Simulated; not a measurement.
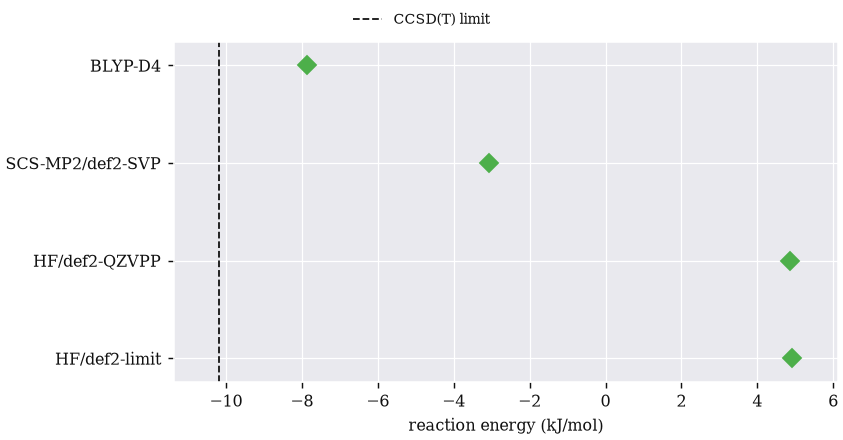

Electronic reaction energy of CH₇NSi (C[SiH2]N) + BH₃S (BS) → CH₇BSSi (BS[SiH2]C) + NH₃ (N) (SMILES in brackets) at several levels (functionals in def2-TZVPP unless a basis is named), isolated molecules at PBE0-D4 triple-zeta geometries, minima by their frequencies, no zero-point or thermal terms. The line is frozen-core CCSD(T) at the basis limit (MP2 extrapolated from triple and quadruple zeta, plus CCSD(T) less MP2 in a smaller set). The distance of SCS-MP2/def2-SVP to the limit includes basis error.

What do zero-point energy and temperature add?

Zero-point change 5.1 kJ/mol; at 298.15 K and 1 bar the CCSD(T) limit plus thermal terms gives an enthalpy of reaction of −3.0 and a free energy of 0.3 kJ/mol (harmonic PBE0-D4 modes, ideal gas).

What range do the values span, the line included?

From −10.2 kJ/mol (CCSD(T) limit) to 4.9 kJ/mol (HF/def2-limit).

Known limits of this run: one conformer of each flexible molecule.
